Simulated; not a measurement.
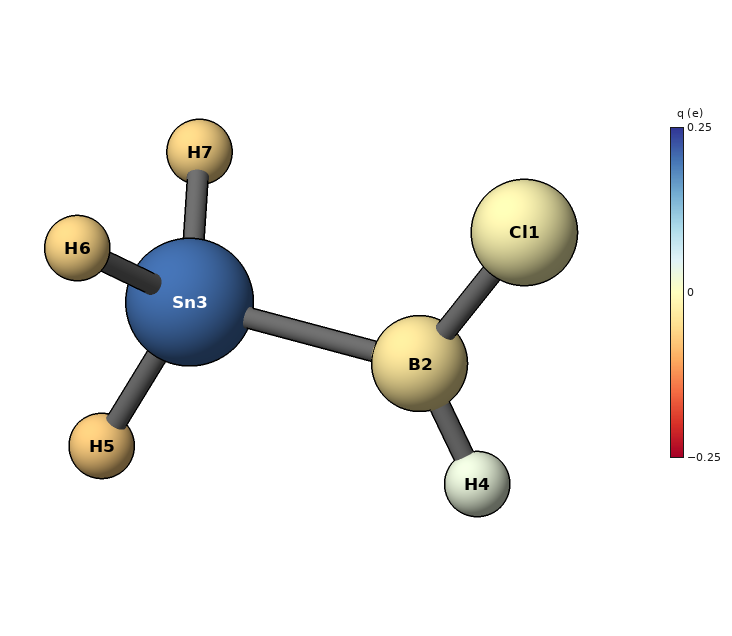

Atoms are coloured by their Mulliken charges. Computed geometry: PBE-D4/def2-SVP optimisation. No frequency run is at hand to confirm it as a minimum. Level of theory: RKS PBE-D4/def2-SVP, core potentials on Sn.

Which atom carries the highest charge (most positive or least negative)?

Answer. Sn3 (0.20 e).

And the lowest?

Answer. H5 (−0.07 e).

List the Mulliken charges.

```json
{"atom": "Cl1", "value (e)": "−0.01"}
{"atom": "B2", "value (e)": "−0.04"}
{"atom": "Sn3", "value (e)": "0.20"}
{"atom": "H4", "value (e)": "0.03"}
{"atom": "H5", "value (e)": "−0.07"}
{"atom": "H6", "value (e)": "−0.06"}
{"atom": "H7", "value (e)": "−0.06"}
```

Mulliken values depend strongly on the basis set and can even reverse the polarity of a bond.

The run behind this (7 atoms in its input) needed 11 s (wall time) on 2 threads of Arm Neoverse V2. Command: `dft run in.yaml --threads 2 --pin off --events-out ev --progress --plain --max-ram 4352MiB`. The host was shared, and the program was a development build.
